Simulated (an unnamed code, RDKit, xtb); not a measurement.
# C6H9ClO: which of the isomers drawn lies lowest?

Which of a sample of isomers of C6H9ClO is the most stable in the gas at 298.15 K, and what are its properties? The sample is small against all isomers, and the most stable one of this formula need not be in it.

The funnel: GFN2-xTB relaxations, single points with a density functional, relaxations at r2SCAN-D4/def2-SVP, harmonic vibrations (at GFN2-xTB), and a last energy at a higher level. All values are calculated.

## Step 1: Candidates

Isomers were taken from a list of plausible structures; this is a sample, not all of them. That gives 14 candidates.

| label | SMILES | spin |
| --- | --- | --- |
| c039 | CC[C@@H]1OC=C[C@@H]1Cl | singlet |
| c171 | C[C@@H]1CO/C1=C/CCl | singlet |
| c208 | ClC[C@@H]1CCC=CO1 | singlet |
| c230 | C=C(OC)/C(C)=C/Cl | singlet |
| c242 | O[C@@H]1CCCC=C1Cl | singlet |
| c299 | C[C@@H](O)C1=C[C@@H](Cl)C1 | singlet |
| c306 | CC1(C)C/C(=C/Cl)O1 | singlet |
| c316 | CCC/C=C(\Cl)C=O | singlet |
| c465 | O=C1CCC(Cl)CC1 | singlet |
| c515 | C[C@H]1C[C@@H](C(=O)Cl)C1 | singlet |
| c537 | C[C@@H]1C=C(Cl)O[C@@H]1C | singlet |
| c626 | C[C@@H]1COC/C1=C\Cl | singlet |
| c674 | O[C@@]12C[C@@H](Cl)C[C@@H]1C2 | singlet |
| c869 | CCC1(C(=O)Cl)CC1 | singlet |

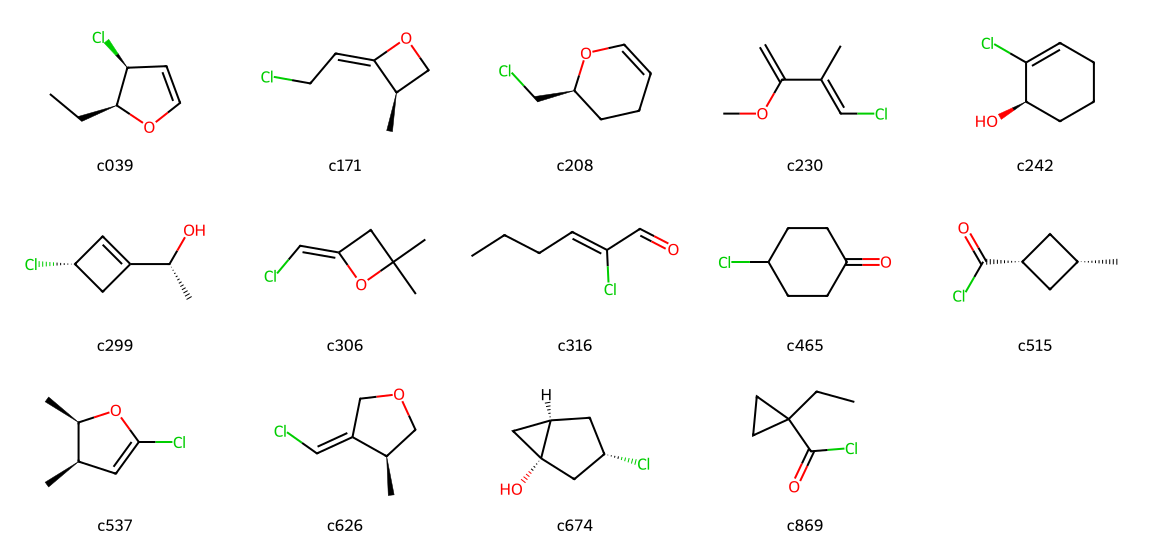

Structural formulas of the candidates.

Candidates are built by distance geometry, with a force field where one applies, in up to four conformers (letters a to d).

## Step 2: First filter: tight binding

All 34 starts are relaxed the same way. One of them, c316a (taken from a list of plausible isomers, embedded by distance geometry and MMFF94), in full:

Input file start.xyz:

```xyz
17
c316a
C     -2.471621     1.875738    -1.268824
C     -2.317931     0.413493    -1.784138
C     -2.801744    -0.573202    -0.765095
C     -1.967765    -0.671708     0.502778
C     -1.076742    -1.569833     0.837782
C     -0.362889    -1.424997     2.146646
Cl    -0.658655    -2.930582    -0.141717
O     -0.509095    -0.532734     2.931978
H     -1.805567     2.068740    -0.425480
H     -2.163930     2.585045    -2.097391
H     -3.468206     2.112609    -1.017309
H     -1.255897     0.285313    -2.009633
H     -2.868495     0.343728    -2.674548
H     -3.826603    -0.381785    -0.496226
H     -2.786924    -1.552105    -1.217092
H     -2.154342     0.205607     1.168758
H      0.379891    -2.258331     2.357121
```

Run with:

```console
xtb start.xyz --gfn 2 --opt
```

The program printed, cut to the lines that bear on the results:

```text
* xtb version 6.7.1
[...]
          :  # basis functions                  47          :
[...]
          :  # electrons                        46          :
[...]
          :  Hamiltonian                  GFN2-xTB          :
[...]
          :  net charge                          0          :
          :  unpaired electrons                  0          :
[...]
   *** convergence criteria satisfied after 13 iterations ***
[...]
   *** GEOMETRY OPTIMIZATION CONVERGED AFTER 8 ITERATIONS ***
[...]
   *** convergence criteria satisfied after 3 iterations ***
[...]
         ::                     SUMMARY                     ::
         :::::::::::::::::::::::::::::::::::::::::::::::::::::
         :: total energy             -26.013251192263 Eh    ::
         :: gradient norm              0.000433636087 Eh/a0 ::
         :: HOMO-LUMO gap              2.927928919625 eV    ::
         ::.................................................::
         :: SCC energy               -26.320135079735 Eh    ::
         :: -> isotropic ES            0.026131938902 Eh    ::
         :: -> anisotropic ES          0.001015718498 Eh    ::
         :: -> anisotropic XC          0.010469968916 Eh    ::
         :: -> dispersion             -0.011938294145 Eh    ::
         :: repulsion energy           0.306883887471 Eh    ::
         :: add. restraining           0.000000000000 Eh    ::
         :: total charge               0.000000000000 e     ::
         :::::::::::::::::::::::::::::::::::::::::::::::::::::
[...]
        23        2.0000           -0.4134463             -11.2504 (HOMO)
        24                         -0.3058469              -8.3225 (LUMO)
[...]
     #   Z          covCN         q      C6AA      α(0)
     1   6          3.751    -0.108    22.619     6.782
     2   6          3.802    -0.048    21.440     6.592
     3   6          3.805    -0.060    21.648     6.624
     4   6          2.932    -0.010    28.272     8.720
     5   6          2.854     0.057    26.726     8.473
     6   6          2.799     0.204    23.663     7.969
     7  17          0.962    -0.167   104.396    15.632
     8   8          0.857    -0.322    20.185     6.024
     9   1          0.925     0.041     2.433     2.439
    10   1          0.925     0.040     2.443     2.444
    11   1          0.925     0.040     2.447     2.446
    12   1          0.924     0.040     2.443     2.444
    13   1          0.924     0.043     2.412     2.429
    14   1          0.924     0.061     2.193     2.316
[...]
     #   Z sym  total        # sym  WBO       # sym  WBO       # sym  WBO
 ---------------------------------------------------------------------------
     1   6      3.996 --     2      1.022    11      0.987     9      0.987
                            10      0.986
     2   6      3.994 --     1      1.022    12      0.979    13      0.976
                             3      0.969
     3   6      3.994 --     4      1.049    15      0.969     2      0.969
                            14      0.957
     4   6      3.978 --     5      1.749     3      1.049    16      0.948
     5   6      3.915 --     4      1.749     6      1.065     7      0.971
     6   6      3.929 --     8      1.868     5      1.065    17      0.932
     7  17      1.120 --     5      0.971
     8   8      2.092 --     6      1.868
     9   1      0.998 --     1      0.987
    10   1      0.998 --     1      0.986
[...]
molecular dipole:
                 x           y           z       tot (Debye)
 q only:       -0.658       0.389      -0.784
   full:       -0.551       0.080      -0.922       2.738
molecular quadrupole (traceless):
[...]
          | TOTAL ENERGY              -26.013251192263 Eh   |
          | GRADIENT NORM               0.000433636087 Eh/α |
          | HOMO-LUMO GAP               2.927928919625 eV   |
           -------------------------------------------------
[...]
```

## Step 3: Distinct minima at GFN2-xTB

34 of the 34 relaxations converged; 2 ended on a minimum already found. 32 distinct structures remain, the lowest 22 here:

| label | start | SMILES after | spin | energy (kcal/mol) |
| --- | --- | --- | --- | --- |
| c465a | drawn | O=C1CCC(Cl)CC1 | singlet | 0.0 |
| c515a | drawn | C[C@H]1C[C@@H](C(=O)Cl)C1 | singlet | 9.7 |
| c515b | drawn | C[C@H]1C[C@@H](C(=O)Cl)C1 | singlet | 9.7 |
| c537a | drawn | C[C@@H]1C=C(Cl)O[C@@H]1C | singlet | 10.8 |
| c242b | drawn | O[C@@H]1CCCC=C1Cl | singlet | 11.5 |
| c242a | drawn | O[C@@H]1CCCC=C1Cl | singlet | 11.6 |
| c208b | drawn | ClC[C@@H]1CCC=CO1 | singlet | 13.2 |
| c674b | drawn | O[C@@]12C[C@@H](Cl)C[C@@H]1C2 | singlet | 13.4 |
| c674a | drawn | O[C@@]12C[C@@H](Cl)C[C@@H]1C2 | singlet | 13.5 |
| c039a | drawn | CC[C@@H]1OC=C[C@@H]1Cl | singlet | 14.0 |
| c039b | drawn | CC[C@@H]1OC=C[C@@H]1Cl | singlet | 14.0 |
| c208c | drawn | ClC[C@@H]1CCC=CO1 | singlet | 14.4 |
| c869b | drawn | CCC1(C(=O)Cl)CC1 | singlet | 14.9 |
| c208a | drawn | ClC[C@@H]1CCC=CO1 | singlet | 15.0 |
| c869a | drawn | CCC1(C(=O)Cl)CC1 | singlet | 15.6 |
| c039c | drawn | CC[C@@H]1OC=C[C@@H]1Cl | singlet | 15.6 |
| c208d | drawn | ClC[C@@H]1CCC=CO1 | singlet | 15.9 |
| c626b | drawn | C[C@@H]1COC/C1=C\Cl | singlet | 16.3 |
| c626a | drawn | C[C@@H]1COC/C1=C\Cl | singlet | 16.4 |
| c869d | drawn | CCC1(C(=O)Cl)CC1 | singlet | 17.3 |
| c306a | drawn | CC1(C)C/C(=C/Cl)O1 | singlet | 24.7 |
| c171a | drawn | C[C@@H]1CO/C1=C/CCl | singlet | 29.9 |

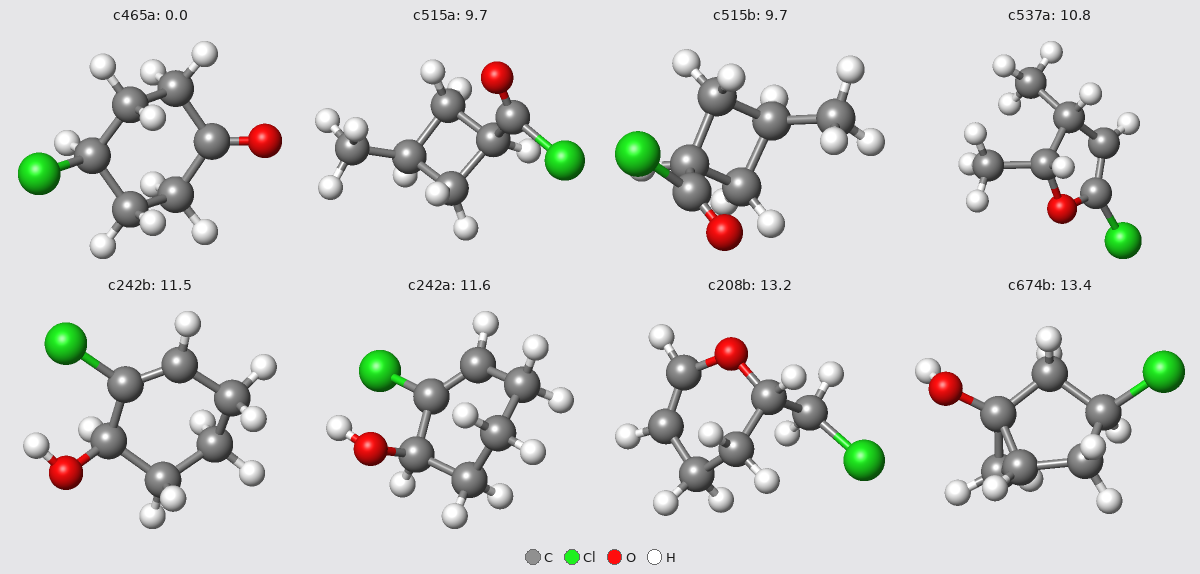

The 8 lowest minima that did not fall apart, with their GFN2-xTB energies in kcal/mol.

## Step 4: Screening with a density functional

A choice of the minima (the low ones first, few conformers of a pattern, up to a cap) and the lowest that fell apart get a single point at r2SCAN-D4/def2-SVP on the tight-binding geometry, and one at HF/STO-3G for comparison. The lowest singlets are also tried as triplets at the same geometry (label ending in t). Within 30 kcal/mol but not screened, among others: c208a, c039c, c208d, c869d, c306a, c171a. The first, c465a:

Input file input.yaml:

```yaml
basis:
  gaussian: {orbitals: def2-SVP}
crystal:
  periodic: [false, false, false]
  atoms:
    - {symbol: C, position_ang: [-1.087013, -1.315459, -0.012303]}
    - {symbol: C, position_ang: [-1.852380, -0.319012, 0.831079]}
    - {symbol: C, position_ang: [-0.907376, 0.539853, 1.675313]}
    - {symbol: C, position_ang: [0.124081, 1.209810, 0.780763]}
    - {symbol: C, position_ang: [0.943107, 0.167919, 0.035427]}
    - {symbol: C, position_ang: [0.024117, -0.695733, -0.832556]}
    - {symbol: Cl, position_ang: [1.214048, 2.222940, 1.781776]}
    - {symbol: O, position_ang: [-1.349227, -2.488802, -0.043342]}
    - {symbol: H, position_ang: [-2.555438, -0.854076, 1.470808]}
    - {symbol: H, position_ang: [-2.422848, 0.322365, 0.154151]}
    - {symbol: H, position_ang: [-0.395079, -0.089401, 2.405840]}
    - {symbol: H, position_ang: [-1.479898, 1.291409, 2.220978]}
    - {symbol: H, position_ang: [-0.360003, 1.895267, 0.079266]}
    - {symbol: H, position_ang: [1.464504, -0.463639, 0.757572]}
    - {symbol: H, position_ang: [1.693420, 0.653386, -0.590916]}
    - {symbol: H, position_ang: [-0.438108, -0.075719, -1.605006]}
    - {symbol: H, position_ang: [0.593932, -1.486431, -1.321984]}
total_charge: 0
hamiltonian: {xc: r2scan, dispersion: d4}
scf: {lower_state_search: "off"}
```

Run with:

```console
dft run input.yaml --threads 4 --pin off --max-ram 7830MiB --events-out events.jsonl --progress --plain --runs-dir runs
```

The program printed, cut to the lines that bear on the results:

```text
Warning: RAYON_NUM_THREADS=4 ignored (pool sized by the plan → 4); use --threads N
Functional definition: r2SCAN
  name "r2SCAN"
[...]
1808 factors; their error is unknown
[...]
mean field -20923.10645035 eV, -768.9099798594 hartree, gradient 3.2e-6 eV, S^2 0.000000; 0 other end points of the search recorded, 0 dependent functions left out
reference -20923.10646045 eV, -768.9099802305 hartree; 35, 35 occupied and 126, 126 virtual orbitals, 1808 factors
Total energy: -20923.23004568 eV, -768.9145219040 hartree
Checks for a lower state left out: stability, starts, cluster_reference, orbital_swaps, neighbouring_geometries, increment
```

It took 2.5 s on 4 threads of Arm Neoverse V1, shared host; peak memory 0.23 GiB.

Relative energies in kcal/mol, each column from its lowest structure that stays in one piece:

| label | SMILES | spin | GFN2-xTB | HF/STO-3G | r2SCAN-D4/def2-SVP |
| --- | --- | --- | --- | --- | --- |
| c465a | O=C1CCC(Cl)CC1 | singlet | 0.0 | 0.0 | 0.0 |
| c869b | CCC1(C(=O)Cl)CC1 | singlet | 14.9 | 38.5 | 13.0 |
| c869a | CCC1(C(=O)Cl)CC1 | singlet | 15.6 | 40.1 | 14.2 |
| c515a | C[C@H]1C[C@@H](C(=O)Cl)C1 | singlet | 9.7 | 21.2 | 15.2 |
| c515b | C[C@H]1C[C@@H](C(=O)Cl)C1 | singlet | 9.7 | 21.6 | 15.4 |
| c242a | O[C@@H]1CCCC=C1Cl | singlet | 11.6 | 23.2 | 15.9 |
| c242b | O[C@@H]1CCCC=C1Cl | singlet | 11.5 | 23.7 | 16.3 |
| c208b | ClC[C@@H]1CCC=CO1 | singlet | 13.2 | 19.9 | 20.8 |
| c039b | CC[C@@H]1OC=C[C@@H]1Cl | singlet | 14.0 | 20.6 | 22.4 |
| c208c | ClC[C@@H]1CCC=CO1 | singlet | 14.4 | 20.6 | 22.6 |
| c039a | CC[C@@H]1OC=C[C@@H]1Cl | singlet | 14.0 | 20.1 | 23.1 |
| c537a | C[C@@H]1C=C(Cl)O[C@@H]1C | singlet | 10.8 | 21.2 | 24.6 |
| c674b | O[C@@]12C[C@@H](Cl)C[C@@H]1C2 | singlet | 13.4 | 23.6 | 25.9 |
| c674a | O[C@@]12C[C@@H](Cl)C[C@@H]1C2 | singlet | 13.5 | 25.3 | 26.7 |
| c626a | C[C@@H]1COC/C1=C\Cl | singlet | 16.4 | 23.7 | 29.7 |
| c626b | C[C@@H]1COC/C1=C\Cl | singlet | 16.3 | 23.7 | 29.8 |
| c465at | O=C1CCC(Cl)CC1 | triplet | – | – | 81.6 |
| c869bt | CCC1(C(=O)Cl)CC1 | triplet | – | – | 119.3 |

Measured from c465a, GFN2-xTB misplaces c537a by 14 kcal/mol against r2SCAN-D4/def2-SVP, so minima dropped on its energies alone could hide the lowest isomer.

## Step 5: Third filter: density-functional geometries

4 candidates are relaxed at r2SCAN-D4/def2-SVP (chosen among the lowest in one piece, one conformer a pattern). The first, c465a:

Input file input.yaml:

```yaml
basis:
  gaussian: {orbitals: def2-SVP}
crystal:
  periodic: [false, false, false]
  atoms:
    - symbol: C
      position_ang: [-1.087013, -1.315459, -0.012303]
    - symbol: C
      position_ang: [-1.852380, -0.319012, 0.831079]
    - symbol: C
      position_ang: [-0.907376, 0.539853, 1.675313]
    - symbol: C
      position_ang: [0.124081, 1.209810, 0.780763]
    - symbol: C
      position_ang: [0.943107, 0.167919, 0.035427]
    - symbol: C
      position_ang: [0.024117, -0.695733, -0.832556]
    - symbol: Cl
      position_ang: [1.214048, 2.222940, 1.781776]
    - symbol: O
      position_ang: [-1.349227, -2.488802, -0.043342]
    - symbol: H
      position_ang: [-2.555438, -0.854076, 1.470808]
    - symbol: H
      position_ang: [-2.422848, 0.322365, 0.154151]
    - symbol: H
      position_ang: [-0.395079, -0.089401, 2.405840]
    - symbol: H
      position_ang: [-1.479898, 1.291409, 2.220978]
    - symbol: H
      position_ang: [-0.360003, 1.895267, 0.079266]
    - symbol: H
      position_ang: [1.464504, -0.463639, 0.757572]
    - symbol: H
      position_ang: [1.693420, 0.653386, -0.590916]
    - symbol: H
      position_ang: [-0.438108, -0.075719, -1.605006]
    - symbol: H
      position_ang: [0.593932, -1.486431, -1.321984]
hamiltonian: {xc: {name: r2SCAN}, dispersion: d4}
scf: {lower_state_search: "off"}
relax: {f_tol: 0.006}
```

Run with:

```console
dft run input.yaml --threads 4 --pin off --max-ram 7830MiB --events-out events.jsonl --progress --plain --runs-dir runs
```

The program printed, cut to the lines that bear on the results:

```text
Warning: RAYON_NUM_THREADS=4 ignored (pool sized by the plan → 4); use --threads N
[...]
Functional definition: r2SCAN
  name "r2SCAN"
[...]
1808 factors; their error is unknown
[...]
mean field -20923.10644785 eV, -768.9099797677 hartree, gradient 5.6e-6 eV, S^2 0.000000; 0 other end points of the search recorded, 0 dependent functions left out
[...]
reference -20923.10645795 eV, -768.9099801389 hartree; 35, 35 occupied and 126, 126 virtual orbitals, 1808 factors
relax step   1: F+E_penalty+E_count = -20923.23003308 eV  Δ(F+E_penalty+E_count) = +0.000e0 eV  max|allowed force component| = 7.762e-1 eV/Å  Δτ_max = 0.0000 Å  (19 SCF iters, accepted)
[...]
relax step   3: F+E_penalty+E_count = -20923.27083890 eV  Δ(F+E_penalty+E_count) = -4.556e-3 eV  max|allowed force component| = 1.331e-1 eV/Å  Δτ_max = 0.0185 Å  (21 SCF iters, accepted)
[...]
Atom 8 at    -2.559224    -0.891397     1.481763 Å, force     0.000019    -0.000097    -0.000138 eV/Å
Atom 9 at    -2.455052     0.310655     0.174431 Å, force    -0.000058     0.000466     0.000232 eV/Å
Atom 10 at    -0.387758    -0.063811     2.434259 Å, force    -0.000191    -0.000165    -0.000030 eV/Å
Atom 11 at    -1.480979     1.315617     2.230335 Å, force    -0.000207    -0.000099     0.000089 eV/Å
Atom 12 at    -0.357095     1.902150     0.081533 Å, force    -0.000161     0.000046    -0.000185 eV/Å
Atom 13 at     1.497327    -0.442556     0.763248 Å, force    -0.000047    -0.000192    -0.000161 eV/Å
Atom 14 at     1.706980     0.675115    -0.595573 Å, force     0.000082    -0.000155    -0.000173 eV/Å
Atom 15 at    -0.417365    -0.098721    -1.631848 Å, force     0.000332     0.000379    -0.000117 eV/Å
Atom 16 at     0.597258    -1.525557    -1.316279 Å, force    -0.000162    -0.000068     0.000022 eV/Å
Dipole moment:    -0.092938     0.309150    -0.174913 e Å
Checks for a lower state left out: stability, starts, cluster_reference, orbital_swaps, neighbouring_geometries, increment
```

Run time: 32 s. Hardware: 4 threads of Arm Neoverse V1, shared host; peak memory 0.24 GiB.

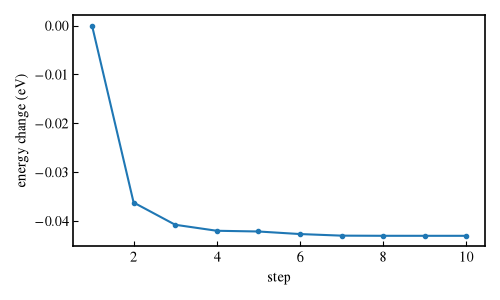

Energy along the run, all evaluated steps.

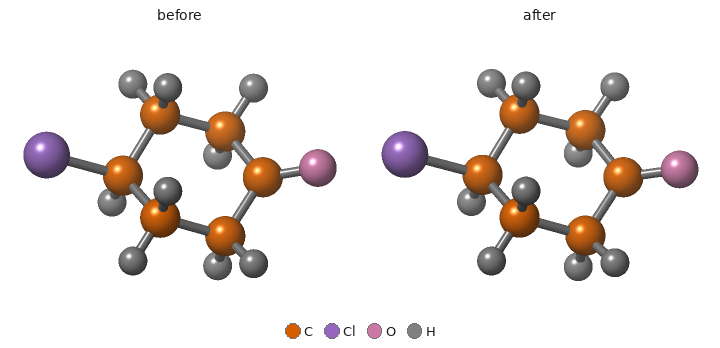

Before and after, at one scale.

After the run. Some bond lengths: C1–C2 1.521 Å, C2–C3 1.536 Å, C3–C4 1.522 Å, C4–C5 1.522 Å, C1–C6 1.521 Å, C5–C6 1.536 Å, C4–Cl7 1.813 Å, C1–O8 1.211 Å, C2–H9 1.100 Å, C2–H10 1.107 Å, C3–H11 1.104 Å, C3–H12 1.101 Å, C4–H13 1.104 Å, C5–H14 1.104 Å, C5–H15 1.101 Å, C6–H16 1.107 Å. Some angles: C1–C2–C3 112.5°, C2–C1–C6 114.6°, C2–C1–O8 122.7°, C6–C1–O8 122.7°, C2–C3–C4 110.6°, C3–C4–C5 111.5°, C3–C4–Cl7 109.8°, C5–C4–Cl7 109.8°, C4–C5–C6 110.6°, C1–C6–C5 112.5°.

## Step 6: After refinement

| label | spin | r2SCAN-D4/def2-SVP (kcal/mol) | r2SCAN-D4/def2-SVP, relaxed (kcal/mol) | time |
| --- | --- | --- | --- | --- |
| c465a | singlet | 0.0 | 0.0 | 32 s |
| c869b | singlet | 13.0 | 12.3 | 26 s |
| c515a | singlet | 15.2 | 13.8 | 62 s |
| c242a | singlet | 15.9 | 15.7 | 26 s |

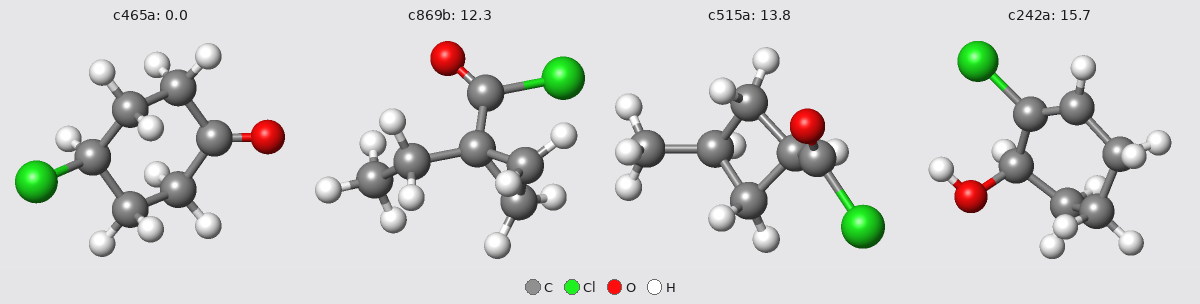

The relaxed structures, with energies at r2SCAN-D4/def2-SVP in kcal/mol.

(Continued in part 2 of 2.)
